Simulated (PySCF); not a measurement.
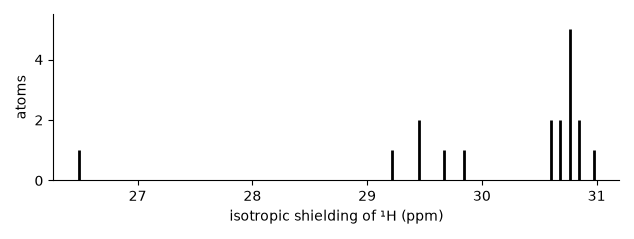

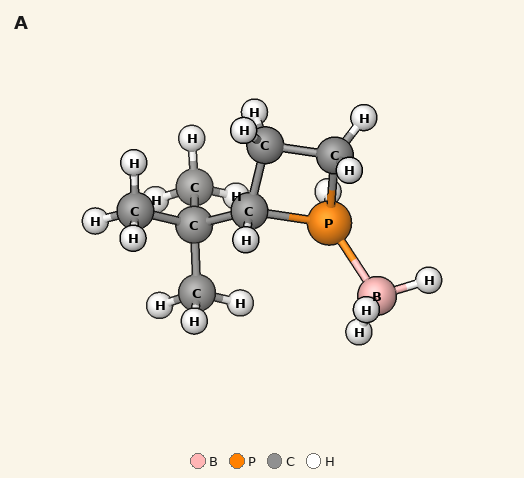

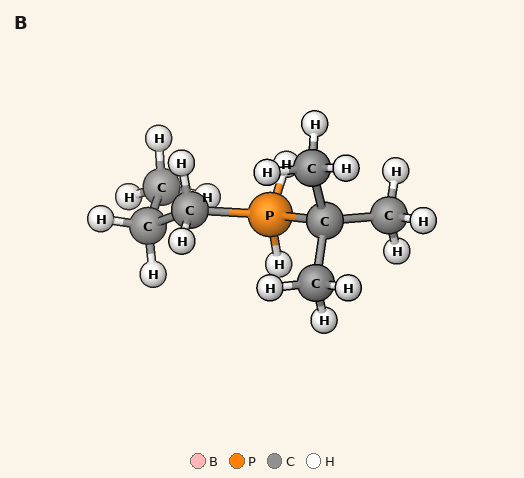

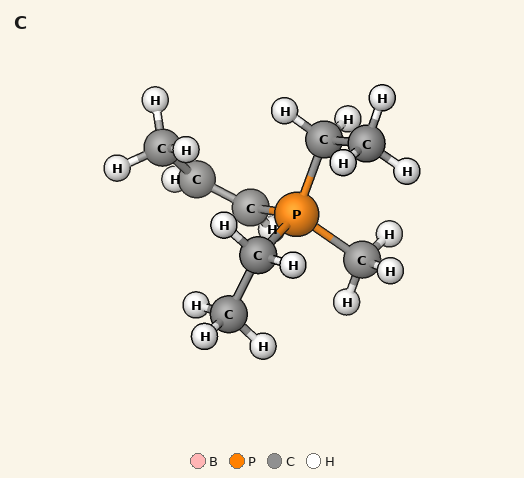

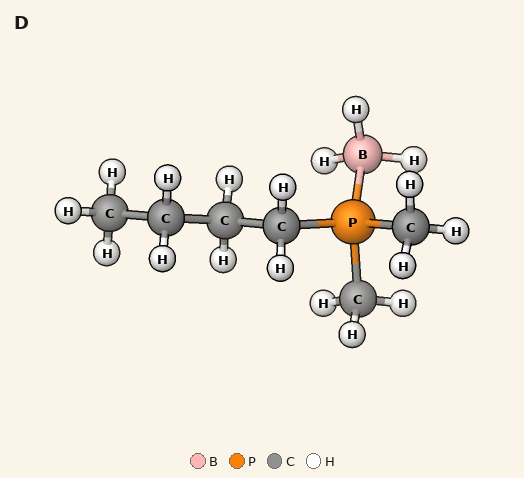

The sticks are computed shieldings of one of the molecules, for one fixed geometry (GFN2-xTB) with near-equal lines merged to their mean. Low shielding means a high chemical shift. Method: GIAO PBE0/pcSseg-1 NMR shielding, non-relativistic, gas phase (PySCF 2.14.0).

> Match the spectrum to a structure.

A, `[BH3-][P@@H+]1CC[C@H]1C(C)(C)C`. Its 18 H atoms give lines at 26.49, 29.21, 29.45 (2 atoms), 29.67, 29.84, 30.60 (2 atoms), 30.68 (2 atoms), 30.76 (5 atoms), 30.84 (2 atoms), 30.97 ppm.

The geometry is semi-empirical. Around B, P such bond lengths and angles can be off by a tenth of an ångström or more and by several degrees, and values that hang on the shape move with them.

Timing: 4 timed runs behind this (PBE0/pcSseg-1 NMR shielding; inputs of 26 to 27 atoms) took 60 to 80 s of wall time each, on one thread of Arm Neoverse V1. The hosts were shared, so the times are rough.
